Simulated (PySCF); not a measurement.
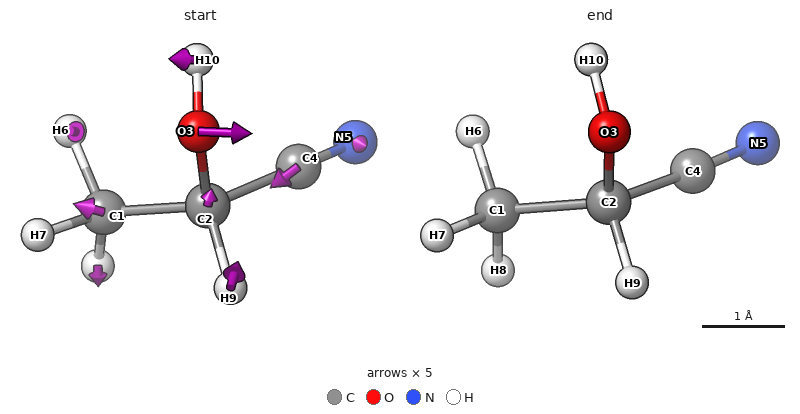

The structure of C$_{3}$H$_{5}$NO before (left) and after (right) a relaxation, at one scale. The purple arrows give the displacements, magnified 5 times.

The picture is a ball-and-stick view, seen from a free direction.

The start comes from MMFF94s. Its atoms were then displaced at random by about 0.03 Å.

These are results of PySCF 2.14.0, density-fitted response routines, PBE0-D3(BJ)/def2-SVP geometry optimisation, gas phase, not measurements. 

> What changed between the two?

After 6 geometry steps the energy has fallen by 14.5 kcal/mol. The largest move after the best rigid fit is that of O3, 0.14 Å. By element the largest moves are O 0.14 Å, H 0.09 Å, C 0.09 Å, N 0.05 Å. Among the contacts that change: C1–H8 1.017 → 1.100 Å, C1–C2 1.448 → 1.523 Å, C1–H7 1.161 → 1.099 Å, C2–C4 1.541 → 1.479 Å. Bond angles that change, for instance: H6–C1–H7 98.8° → 108.8°, C2–C4–N5 170.5° → 177.7°, C2–C1–H8 116.8° → 111.4°.

Time and hardware: the PBE0-D3(BJ)/def2-SVP geometry optimisation behind this (10 atoms in its input) took 20 s of wall time on one thread of Arm Neoverse V1, with a peak memory of 0.38 GiB. The host was shared with other jobs, which can slow a run.
